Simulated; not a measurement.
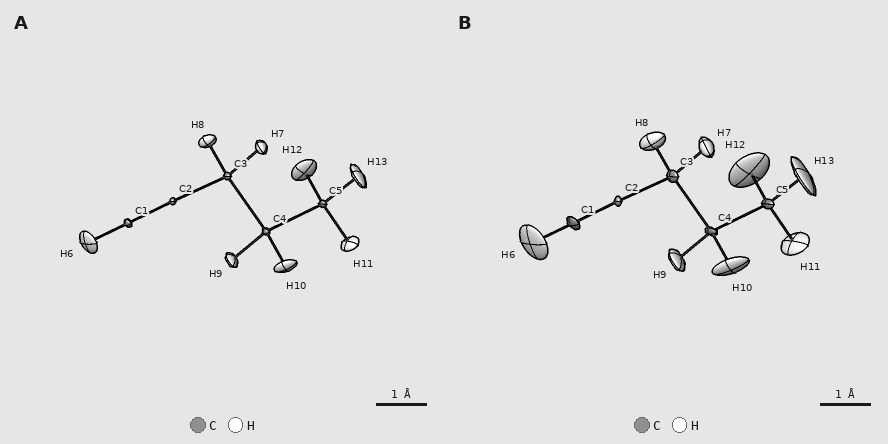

Displacement ellipsoids at the 50 % level, scaled by 0.7, from the internal vibrations of the free molecule (harmonic, no overall translation or rotation; no half-axis is drawn under 0.075 Å). Vibrations computed with RKS PBE0-D4/def2-TZVP. One panel is for 298 K, the other for 900 K.

### Which panel is for 900 K?

B.

### How much does the mean-square displacement of C1 grow, and why?

U_eq goes from 0.0062 to 0.0173 Å², a factor of 2.8. Modes below kT (626 cm⁻¹ at 900 K) grow about in proportion to T, and the lowest lies at 99 cm⁻¹; the mean-square amplitude of a mode is its zero-point value times coth(ħω/2kT), which comes close to 1 only above about 3kT.

A run of the PBE0-D4/def2-TZVP vibrational analysis behind this (13 atoms in its input) took 2.6 min (wall time) on 4 threads of Arm Neoverse V1. The host was shared with other jobs. The program was a development build.
